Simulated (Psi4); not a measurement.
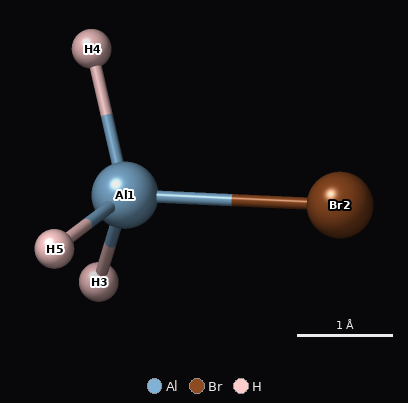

Fig. 1: The structure (ball-and-stick view, seen at a tilt; atoms are numbered from 1 in the order of the input). Sticks mark near contacts. Bond lengths as drawn: Al–Br 2.30 Å and Al–H 1.60 Å.

**Run report: AlH3Br (charge −1), polarizability calculation**

The run: polarizability calculation of AlH3Br, charge −1. Method and program: B3LYP/pcseg-2, RKS (Psi4 1.11).

The geometry comes from this level: GFN2-xTB.

The input (input.in)
```
memory 1.6 GB

molecule mol {
  -1 1
  Al     0.111890    -0.001540    -0.142390
  Br    -1.314590     0.020460     1.667290
  H      0.134100     1.487580    -0.738230
  H     -0.483530    -1.058610    -1.191520
  H      1.552130    -0.447890     0.404850
  symmetry c1
}

set puream true
set scf_type pk
set dft_radial_points 99
set dft_spherical_points 590

e_tot, wfn = properties("b3lyp/pcseg-2", properties=['dipole_polarizabilities'], return_wfn=True)
print_variables()
```

Hardware: 1 thread of Intel Xeon @ 2.90GHz (Ice Lake), 64 GiB of memory available, shared host.

Run as:
```bash
psi4 -i input.in -o input.out -n 1
```

Log
```
Psi4 1.11 release

   => Loading Basis Set <=

    Name: PCSEG-2
    Role: ORBITAL
    Keyword: BASIS

         ---------------------------------------------------------
                                   SCF
                              RKS Reference
                        1 Threads,   1525 MiB Core
         ---------------------------------------------------------

  ==> Geometry <==

    Molecular point group: c1
    Full point group: C1

    Geometry (in Angstrom), charge = -1, multiplicity = 1:

       Center              X                  Y                   Z               Mass
    ------------   -----------------  -----------------  -----------------  -----------------
         AL           1.025506600963    -0.015807368299    -1.301012278996    26.981538530000
         BR          -0.400973399037     0.006192631701     0.508667721004    78.918337600000
         H            1.047716600963     1.473312631701    -1.896852278996     1.007825032230
         H            0.430086600963    -1.072877368299    -2.350142278996     1.007825032230
         H            2.465746600963    -0.462157368299    -0.753772278996     1.007825032230

  Running in c1 symmetry.

  Rotational constants: A =      2.36713  B =      0.13557  C =      0.13556 [cm^-1]
  Rotational constants: A =  70964.67581  B =   4064.20572  C =   4064.07738 [MHz]
  Nuclear repulsion =  135.491188505675325

  Charge       = -1
  Multiplicity = 1
  Electrons    = 52
  Nalpha       = 26
  Nbeta        = 26

  ==> Algorithm <==

  SCF Algorithm Type is PK.
  DIIS enabled.
  MOM disabled.
  Fractional occupation disabled.
  Guess Type is SAD.
  Energy threshold   = 1.00e-06
  Density threshold  = 1.00e-06
  Integral threshold = 1.00e-12

  ==> Primary Basis <==

  Basis Set: PCSEG-2
    Blend: PCSEG-2
    Number of shells: 45
    Number of basis functions: 119
    Number of Cartesian functions: 133
    Spherical Harmonics?: true
    Max angular momentum: 3

  ==> DFT Potential <==

   => LibXC <=

    Version 7.1.2

   => Composite Functional: B3LYP <=

    B3LYP Hyb-GGA Exchange-Correlation Functional

    Deriv               =              1
    GGA                 =           TRUE
    Meta                =          FALSE

    Exchange Hybrid     =           TRUE
    MP2 Hybrid          =          FALSE

   => Exchange Functionals <=

    0.0800   Slater exchange
    0.7200         Becke 88

   => Exact (HF) Exchange <=

    0.2000               HF

   => Correlation Functionals <=

    0.1900   Vosko, Wilk & Nusair (VWN5_RPA)
    0.8100   Lee, Yang & Parr

   => LibXC Density Thresholds  <==

    XC_HYB_GGA_XC_B3LYP:  1.00E-15

   => Molecular Quadrature <=

    Radial Scheme          =       TREUTLER
    Pruning Scheme         =           NONE
    Nuclear Scheme         =       TREUTLER

    Blocking Scheme        =         OCTREE
    BS radius alpha        =              1
    Pruning alpha          =              1
    Radial Points          =             99
    Spherical Points       =            590
    Total Points           =         279834
    Total Blocks           =           2085
    Max Points             =            256
    Max Functions          =            117
    Weights Tolerance      =       1.00E-15

  ==> Integral Setup <==

  Using in-core PK algorithm.
   Calculation information:
      Number of atoms:                   5
      Number of AO shells:              45
      Number of primitives:            100
      Number of atomic orbitals:       133
      Number of basis functions:       119

      Integral cutoff                 1.00e-12
      Number of threads:                 1

  Performing in-core PK
  Using 50986740 doubles for integral storage.
  We computed 473625 shell quartets total.
  Whereas there are 536130 unique shell quartets.

  ==> DiskJK: Disk-Based J/K Matrices <==

    J tasked:                  Yes
    K tasked:                  Yes
    wK tasked:                  No
    Memory [MiB]:             1029
    Schwarz Cutoff:          1E-12

  Cached 14.3% of DFT collocation blocks in 0.103 [GiB].

  Minimum eigenvalue in the overlap matrix is 7.3357955074E-03.
  Reciprocal condition number of the overlap matrix is 1.4327960157E-03.
    Using symmetric orthogonalization.

  ==> Pre-Iterations <==

  SCF Guess: Superposition of Atomic Densities via on-the-fly atomic UHF (no occupation information).

   -------------------------
    Irrep   Nso     Nmo
   -------------------------
     A        119     119
   -------------------------
    Total     119     119
   -------------------------

  ==> Iterations <==

                        Total Energy        Delta E     RMS |[F,P]|

   @RKS iter SAD: -2816.72013834064001   -2.81672e+03   0.00000e+00
   @RKS iter   1: -2818.24416246163219   -1.52402e+00   1.06020e-02 DIIS/ADIIS
   @RKS iter   2: -2818.27437010633594   -3.02076e-02   1.00432e-02 DIIS/ADIIS
   @RKS iter   3: -2818.61591578568868   -3.41546e-01   6.21904e-04 DIIS/ADIIS
   @RKS iter   4: -2818.61917253347701   -3.25675e-03   2.20106e-04 DIIS/ADIIS
   @RKS iter   5: -2818.61955165691279   -3.79123e-04   5.16062e-05 DIIS
   @RKS iter   6: -2818.61957593426041   -2.42773e-05   2.80736e-06 DIIS
   @RKS iter   7: -2818.61957599648849   -6.22281e-08   1.02434e-06 DIIS
   @RKS iter   8: -2818.61957600451433   -8.02584e-09   1.15735e-07 DIIS
  Energy and wave function converged.

  ==> Post-Iterations <==

   Electrons on quadrature grid:
      Ntotal   =   51.9999999616 ; deviation = -3.840e-08

    Orbital Energies [Eh]
    ---------------------

    Doubly Occupied:

       1A   -482.541411     2A    -62.223528     3A    -56.033742
       4A    -56.032834     5A    -56.032834     6A    -55.783202
       7A     -8.475034     8A     -6.299539     9A     -6.296472
      10A     -6.296471    11A     -3.908242    12A     -2.462609
      13A     -2.459093    14A     -2.459088    15A     -2.415193
      16A     -2.414158    17A     -2.414157    18A     -2.411646
      19A     -2.411646    20A     -0.568130    21A     -0.233519
      22A     -0.136314    23A     -0.129612    24A     -0.129578
      25A     -0.086369    26A     -0.086307

    Virtual:

      27A      0.165840    28A      0.193105    29A      0.193158
      30A      0.216948    31A      0.275565    32A      0.275601
      33A      0.291881    34A      0.329098    35A      0.381930
      36A      0.381984    37A      0.400626    38A      0.435646
      39A      0.435690    40A      0.457109    41A      0.518456
      42A      0.518564    43A      0.545670    44A      0.545689
      45A      0.658892    46A      0.750872    47A      0.751049
      48A      0.842088    49A      0.842231    50A      0.862552
      51A      0.915260    52A      0.993532    53A      0.993627
      54A      1.047018    55A      1.084782    56A      1.084868
      57A      1.132408    58A      1.239020    59A      1.239204
      60A      1.266308    61A      1.385518    62A      1.496597
      63A      1.496754    64A      1.585205    65A      1.585282
      66A      1.588179    67A      1.625932    68A      1.627591
      69A      1.671163    70A      1.671322    71A      1.804068
      72A      1.804128    73A      1.825150    74A      1.825229
      75A      1.841408    76A      1.891747    77A      1.891799
      78A      1.935515    79A      1.962304    80A      1.973815
      81A      1.974162    82A      2.019851    83A      2.020108
      84A      2.038481    85A      2.173202    86A      2.173334
      87A      2.262409    88A      2.363068    89A      3.201274
      90A      3.201452    91A      3.358443    92A      3.358732
      93A      3.441946    94A      4.002539    95A      4.020159
      96A      4.020178    97A      4.078291    98A      4.078345
      99A      4.114484   100A      4.236732   101A      4.236965
     102A      4.303687   103A      4.303901   104A      4.313350
     105A      4.368793   106A      4.484143   107A      4.484514
     108A      4.581244   109A      4.667216   110A      4.681234
     111A      4.681486   112A      4.718019   113A      4.803526
     114A      4.803888   115A      5.177027   116A      5.197421
     117A      5.197540   118A      7.447184   119A     10.555386

    Final Occupation by Irrep:
              A
    DOCC [    26 ]
    NA   [    26 ]
    NB   [    26 ]

  @RKS Final Energy: -2818.61957600451433

   => Energetics <=

    Nuclear Repulsion Energy =            135.4911885056753249
    One-Electron Energy =               -4203.6645002705872685
    Two-Electron Energy =                1339.2027502757812272
    DFT Exchange-Correlation Energy =     -89.6490145153834561
    Empirical Dispersion Energy =           0.0000000000000000
    VV10 Nonlocal Energy =                  0.0000000000000000
    Total Energy =                      -2818.6195760045143288

Computation Completed

Properties will be evaluated at   0.000000,   0.000000,   0.000000 [a0]

Properties computed using the B3LYP density matrix

 Multipole Moments:

 ------------------------------------------------------------------------------------
     Multipole            Electronic (a.u.)      Nuclear  (a.u.)        Total (a.u.)
 ------------------------------------------------------------------------------------

 L = 1.  Multiply by 2.5417464519 to convert [e a0] to [Debye]
 Dipole X            :         -7.2830875            6.1247283           -1.1583592
 Dipole Y            :          0.1138118           -0.0953854            0.0184264
 Dipole Z            :          9.2356413           -7.7678255            1.4678158
 Magnitude           :                                                    1.8699248

 ------------------------------------------------------------------------------------

         ---------------------------------------------------------
                       CPSCF Linear Response Solver
         ---------------------------------------------------------

   ==> Requested Responses <==

    Dipole polarizabilities

   ==> Coupled-Perturbed RKS Solver <==

    Maxiter             =         100
    Convergence         =   1.000E-06
    Number of equations =           3
   -----------------------------------------------------
     Iter   Residual RMS      Max RMS  Remain  Time [s]
   -----------------------------------------------------
    Guess      2.570e+00    2.599e+00       3         4
        1      8.017e-01    8.632e-01       3        10
        2      2.026e-01    2.417e-01       3        16
        3      5.192e-02    6.281e-02       3        20
        4      1.051e-02    1.464e-02       3        25
        5      1.445e-03    1.722e-03       3        30
        6      3.274e-04    4.626e-04       3        36
        7      7.692e-05    1.155e-04       3        41
        8      1.149e-05    1.523e-05       3        46
        9      1.974e-06    2.605e-06       2        51
       10      5.464e-07    4.280e-07       0        54
   -----------------------------------------------------

    Solver has converged.

   ==> Response Properties <==

    => Dipole polarizabilities <=

              X          Y          Z
    ----- ---------- ---------- ----------
      X     55.51884   -0.03179   -3.47544
      Y     -0.03179   52.78332    0.04729
      Z     -3.47544    0.04729   57.17742

	total time  =         78 seconds =       1.30 minutes

  Variable Map:
  ----------------------------------------------------------------------------
  "CURRENT ENERGY"              =>   -2818.619576004514
  "CURRENT REFERENCE ENERGY"    =>   -2818.619576004514
  "DD SOLVATION ENERGY"         =>       0.000000000000
  "DFT FUNCTIONAL TOTAL ENERGY" =>   -2818.619576004514
  "DFT TOTAL ENERGY"            =>   -2818.619576004514
  "DFT VV10 ENERGY"             =>       0.000000000000
  "DFT XC ENERGY"               =>     -89.649014515383
  "DIPOLE POLARIZABILITY XX"    =>      55.518840385046
  "DIPOLE POLARIZABILITY XY"    =>      -0.031793794697
  "DIPOLE POLARIZABILITY XZ"    =>      -3.475436753921
  "DIPOLE POLARIZABILITY YX"    =>      -0.031792090186
  "DIPOLE POLARIZABILITY YY"    =>      52.783319925505
  "DIPOLE POLARIZABILITY YZ"    =>       0.047290933878
  "DIPOLE POLARIZABILITY ZX"    =>      -3.475436688804
  "DIPOLE POLARIZABILITY ZY"    =>       0.047293025765
  "DIPOLE POLARIZABILITY ZZ"    =>      57.177419961430
  "GRID ELECTRONS ALPHA"        =>      25.999999980800
  "GRID ELECTRONS BETA"         =>      25.999999980800
  "GRID ELECTRONS TOTAL"        =>      51.999999961600
  "NUCLEAR REPULSION ENERGY"    =>     135.491188505675
  "ONE-ELECTRON ENERGY"         =>   -4203.664500270587
  "PCM POLARIZATION ENERGY"     =>       0.000000000000
  "PE ENERGY"                   =>       0.000000000000
  "SCF ITERATION ENERGY"        =>   -2818.619576004514
  "SCF ITERATIONS"              =>       8.000000000000
  "SCF TOTAL ENERGY"            =>   -2818.619576004514
  "TWO-ELECTRON ENERGY"         =>    1339.202750275781
  "XC GRID RADIAL POINTS"       =>      99.000000000000
  "XC GRID SPHERICAL POINTS"    =>     590.000000000000
  "XC GRID TOTAL POINTS"        =>  279834.000000000000

  Array Variable Map:
  ----------------------------------------------------------------------------
  "B3LYP DIPOLE"                =>      -1.158359176180 ... 1.467815799875 1 by 3
  "SCF DIPOLE"                  =>      -1.158359176180 ... 1.467815799875 1 by 3
  "SCF TOTAL ENERGIES"          =>   -2816.720138340640 ... -2818.619576004514 1 by 9

    Psi4 run time: 0:01:18.40
```

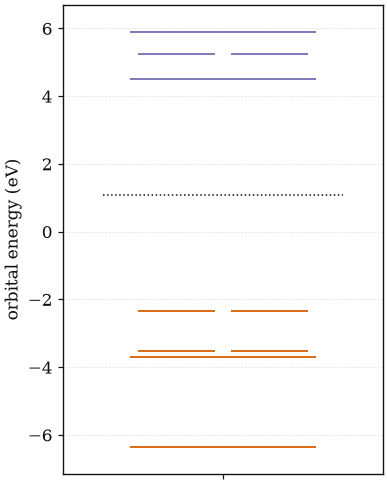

Fig. 2: Orbital energies near the frontier; the dotted line parts filled from empty levels, and levels within 0.02 eV of each other stand side by side. Highest filled −2.35 eV, lowest empty 4.51 eV, 6.86 eV apart.

Summary

- outcome: converged
- total energy: −2818.619576 hartree
- basis functions: 119
- HOMO: −2.35 eV
- LUMO: 4.51 eV
- wall time: 81 s
- peak memory: 0.78 GiB
